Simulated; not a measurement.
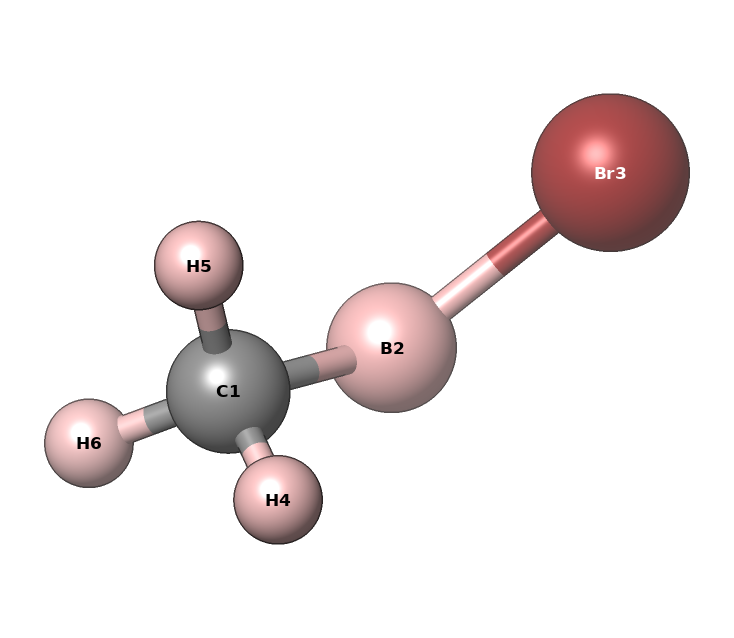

Simulated data, not a measurement (program: the program).

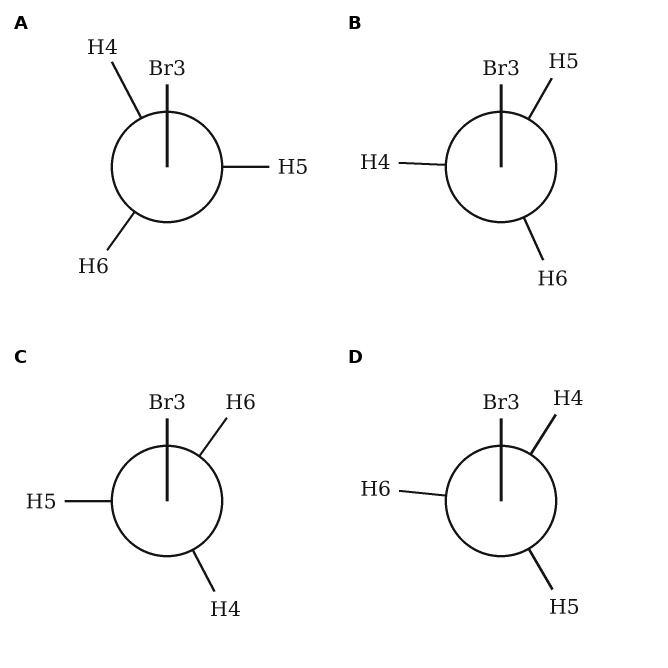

Atoms fade into the background with distance from the viewer. Bonds that would overlap in a projection are set slightly apart. Charge 0, doublet. Geometry: moved along internal coordinates away from the minimum.

**Which Newman projection shows the view along B2–C1, with B2 in front?**

B. The torsion angle Br3–B2–C1–H4 is −88°, about perpendicular.

Time and hardware: the run behind this (6 atoms in its input) took 1 s of wall time on 4 threads (processor not recorded). The program was a development build.
